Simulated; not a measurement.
**Tl³⁺: atomic calculation**

System: the thallium ion Tl³⁺ in the configuration [Xe] 4f14 5d10.
Method: non-relativistic Kohn-Sham, LDA (Slater exchange, Perdew-Wang correlation), spin-polarised, spherical densities, point nucleus (the in-house radial solver).

## Input
```
Z 81
configuration [Xe] 4f14 5d10
relativity non-relativistic
functional lda,pw
spin polarised
nucleus point
```

Energies in input and log are in hartree, lengths in bohr.

## The program's output
```
1s      1   1.0000       -2828.59670826
2s      1   1.0000        -475.97458025
2p      1   3.0000        -458.27762042
3s      1   1.0000        -113.54359091
3p      1   3.0000        -105.12075582
3d      1   5.0000         -89.34940649
4s      1   1.0000         -25.49251364
4p      1   3.0000         -21.81803486
4d      1   5.0000         -15.02962593
4f      1   7.0000          -5.85636722
5s      1   1.0000          -4.82935512
5p      1   3.0000          -3.61565790
5d      1   5.0000          -1.67797973
1s      2   1.0000       -2828.59670826
2s      2   1.0000        -475.97458025
2p      2   3.0000        -458.27762042
3s      2   1.0000        -113.54359091
3p      2   3.0000        -105.12075582
3d      2   5.0000         -89.34940649
4s      2   1.0000         -25.49251364
4p      2   3.0000         -21.81803486
4d      2   5.0000         -15.02962593
4f      2   7.0000          -5.85636722
5s      2   1.0000          -4.82935512
5p      2   3.0000          -3.61565790
5d      2   5.0000          -1.67797973
Etot -18955.070100569606
Ekin 18948.921707214256
Encl -45053.66391407332
Eh 7496.057142127205
Exc -346.38503583774855
err 5.766493795725592e-09
it 14
```

## Orbitals

| orbital | occupation | energy (eV) | ⟨r⟩ (bohr) | outer maximum (bohr) |
| --- | --- | --- | --- | --- |
| 1s up | 1 | −76970.0 | 0.01870 | 0.0124 |
| 1s down | 1 | −76970.0 | 0.01870 | 0.0124 |
| 2s up | 1 | −12951.9 | 0.07866 | 0.0674 |
| 2s down | 1 | −12951.9 | 0.07866 | 0.0674 |
| 2p up | 3 | −12470.4 | 0.06643 | 0.0522 |
| 2p down | 3 | −12470.4 | 0.06643 | 0.0522 |
| 3s up | 1 | −3089.7 | 0.1981 | 0.184 |
| 3s down | 1 | −3089.7 | 0.1981 | 0.184 |
| 3p up | 3 | −2860.5 | 0.1885 | 0.173 |
| 3p down | 3 | −2860.5 | 0.1885 | 0.173 |
| 3d up | 5 | −2431.3 | 0.1644 | 0.135 |
| 3d down | 5 | −2431.3 | 0.1644 | 0.135 |
| 4s up | 1 | −693.687 | 0.4343 | 0.409 |
| 4s down | 1 | −693.687 | 0.4343 | 0.409 |
| 4p up | 3 | −593.699 | 0.4373 | 0.407 |
| 4p down | 3 | −593.699 | 0.4373 | 0.407 |
| 4d up | 5 | −408.977 | 0.4427 | 0.399 |
| 4d down | 5 | −408.977 | 0.4427 | 0.399 |
| 4f up | 7 | −159.360 | 0.4573 | 0.352 |
| 4f down | 7 | −159.360 | 0.4573 | 0.352 |
| 5s up | 1 | −131.413 | 0.9730 | 0.893 |
| 5s down | 1 | −131.413 | 0.9730 | 0.893 |
| 5p up | 3 | −98.387 | 1.048 | 0.942 |
| 5p down | 3 | −98.387 | 1.048 | 0.942 |
| 5d up | 5 | −45.660 | 1.325 | 1.10 |
| 5d down | 5 | −45.660 | 1.325 | 1.10 |

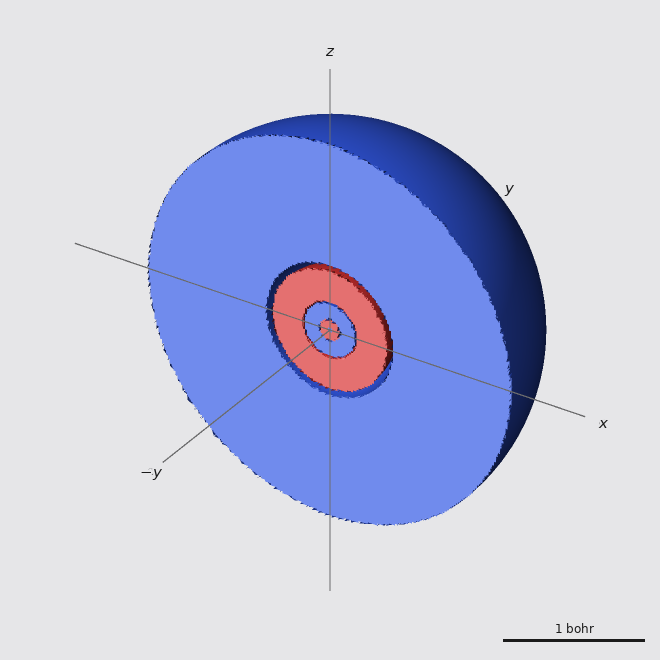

*The 5s orbital. The radial function comes from the spherical calculation and is multiplied by a real spherical harmonic; the overall sign is chosen so that the largest lobe of P(r) is positive. The surface of constant |ψ| that holds about 95 % of the electron is drawn, blue where ψ is positive and red where it is negative, with the half in front of the xz plane cut away and the cut face painted.*

It has no angular node and 4 radial nodes, at r = 0.0238, 0.0888, 0.223 and 0.510 bohr. The outermost maximum of P² lies at 0.893 bohr, ⟨r⟩ = 0.973 bohr, 90 % of the charge lies within 1.39 bohr, and the eigenvalue is −131.4 eV, with 2 electrons in the shell.

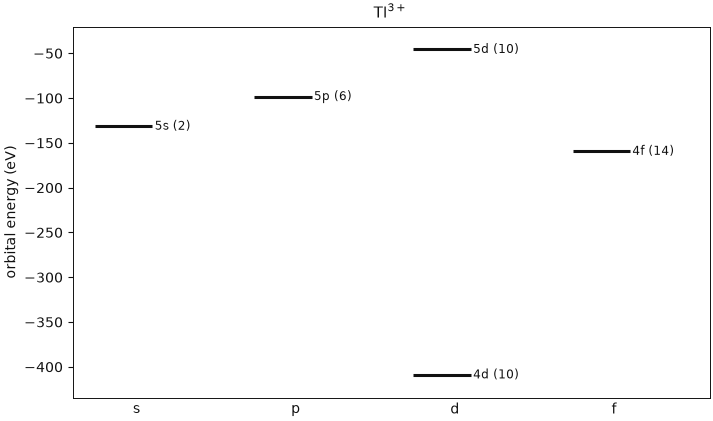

*The outer levels are drawn by angular momentum (occupations in brackets).*

The highest occupied level is 5d at −45.7 eV. From the top down the occupied levels run 5d (−45.7 eV), 5p (−98.4 eV), 5s (−131.4 eV), 4f (−159.4 eV), 4d (−409.0 eV).

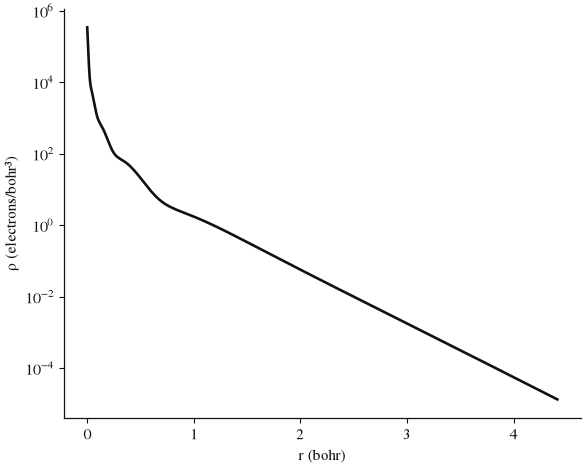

*The electron density ρ(r) on a logarithmic scale.*

The density falls from 340000 electrons/bohr³ at the inner end (r = 0.00062 bohr) to 0.001 at r = 3.17 bohr, a common measure of the size of an atom or ion. The highest occupied orbital, 5d (⟨r⟩ = 1.33 bohr, −45.7 eV), is also the most diffuse and sets the fall-off far out: over the last part drawn ln ρ falls by 3.5 per bohr, against 2√(−2ε) = 3.7 for the pure exponential. At the nucleus d ln ρ/dr is −160 per bohr, near the cusp value −2Z = −162. The steps in the slope mark the shells; the radial density has its minima at 0.024, 0.098 and 0.27 bohr.

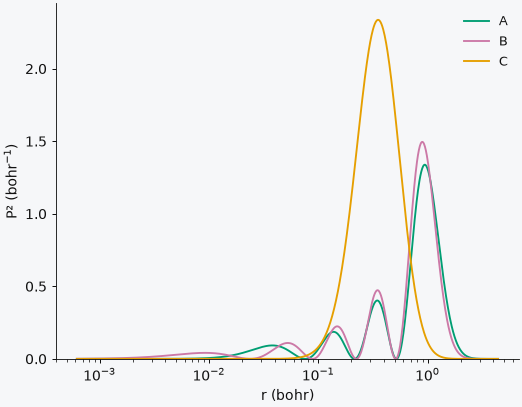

*The radial probability densities P² of 4f, 5s and 5p.*

A is 5p; B is 5s; C is 4f. 4f: outer maximum at 0.352 bohr, ⟨r⟩ = 0.457 bohr, 0 nodes, eigenvalue −159.4 eV; 5s: outer maximum at 0.893 bohr, ⟨r⟩ = 0.973 bohr, 4 nodes, eigenvalue −131.4 eV; 5p: outer maximum at 0.942 bohr, ⟨r⟩ = 1.05 bohr, 3 nodes, eigenvalue −98.4 eV.

## Results in brief

- outcome: converged
- total energy: −18955.0701 hartree
- kinetic energy: 18948.9217 hartree
- electron–nucleus energy: −45053.6639 hartree
- Hartree energy: 7496.0571 hartree
- exchange–correlation energy: −346.385036 hartree
- radius at density 0.001 e/bohr³: 3.17 bohr
- SCF iterations: 14
- hardware: 1 CPU thread, shared host

## Notes

Relativity is left out, which matters for an atom this heavy.

Time and hardware: the run behind this needed 0.38 s of wall time on one thread (processor not recorded).
